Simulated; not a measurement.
## Electronic structure of CH$_{3}$F···COS (SMILES CF.O=C=S) in real space

The calculation's input:

```
crystal:
  periodic: [false, false, false]
  atoms:
    - {symbol: C, position_ang: [-0.088791, 0.026561, -1.477166]}
    - {symbol: F, position_ang: [-0.330396, 0.938649, -0.470948]}
    - {symbol: H, position_ang: [0.689515, 0.421781, -2.133370]}
    - {symbol: H, position_ang: [-1.010051, -0.128449, -2.042685]}
    - {symbol: H, position_ang: [0.239435, -0.913478, -1.030064]}
    - {symbol: O, position_ang: [0.470791, -1.153052, 1.686352]}
    - {symbol: C, position_ang: [0.197253, -0.220336, 2.307137]}
    - {symbol: S, position_ang: [-0.167756, 1.028225, 3.160643]}
basis:
  gaussian: {orbitals: "def2-TZVPPD.json"}
hamiltonian: {xc: pbe0, dispersion: d4}
output: {orbitals: {seedname: orbitals}}
```

Run with:

```sh
dft run in.yaml --threads 4 --pin off --events-out ev --progress --plain --max-ram 9574MiB
```

Geometry: PBE0-D4/def2-TZVP.

Level of theory: RKS PBE0-D4/def2-TZVPPD.

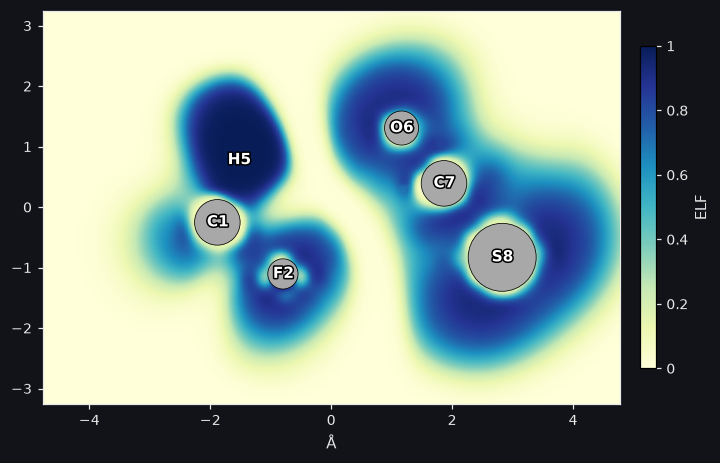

Figure 1. Electron localisation function on the plane of atoms F2, C1 and H5. Grey discs cover the atomic cores.

Question: What does the map show?

Answer:
- The section cuts through C, F, H, O and S sites.
- C7···F2 (3.06 Å): the ELF dips to about 0 between them (a weak contact between the two molecules).
- C–O (1.15 Å): the ELF peaks at about 0.85 between the atoms (a short, multiple covalent bond).
- C–F (1.38 Å): the ELF peaks at about 0.85 between the atoms, as expected for a polar covalent bond.
- C–S (1.56 Å): the ELF peaks at about 0.90 between the atoms, as expected for localised, covalent bonding.
- C–H (1.09 Å): the ELF climbs to about 1 towards the hydrogen, as it does in any bond to H (an ordinary covalent bond to hydrogen).
- The ELF also peaks beside S8 and O6, away from the bonds: lone-pair regions.

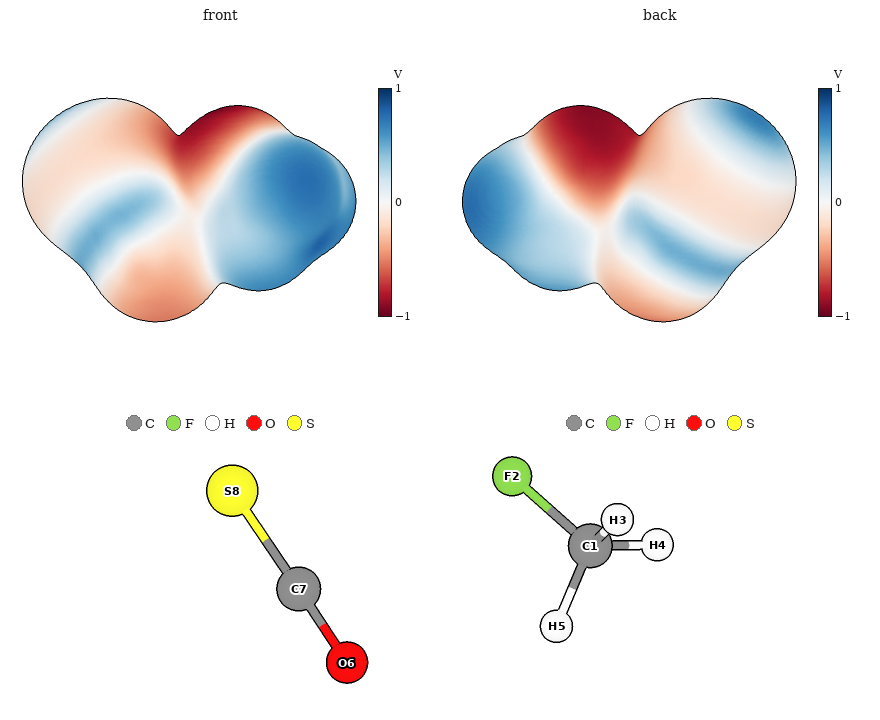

Figure 2. The molecular electrostatic potential painted on the density surface at 0.001 e/bohr³, seen from the front and from behind; red is negative and blue positive. The bare structure is drawn below in the same view.

Question: Which sites attract a positive test charge, and which a negative one?

Answer: A positive charge is drawn to the negative regions and a negative charge to the positive ones. The most negative region (about −0.9 V, or −21 kcal/mol for a unit charge) lies over F2, the most positive (about +0.8 V, or +18 kcal/mol for a unit charge) over C1, H3 and H4.

Time and hardware: the PBE0-D4/def2-TZVPPD run behind this (8 atoms in its input) took 2.4 s on 4 threads of Arm Neoverse V2. The host was shared, so the time is rough. The program was a development build.
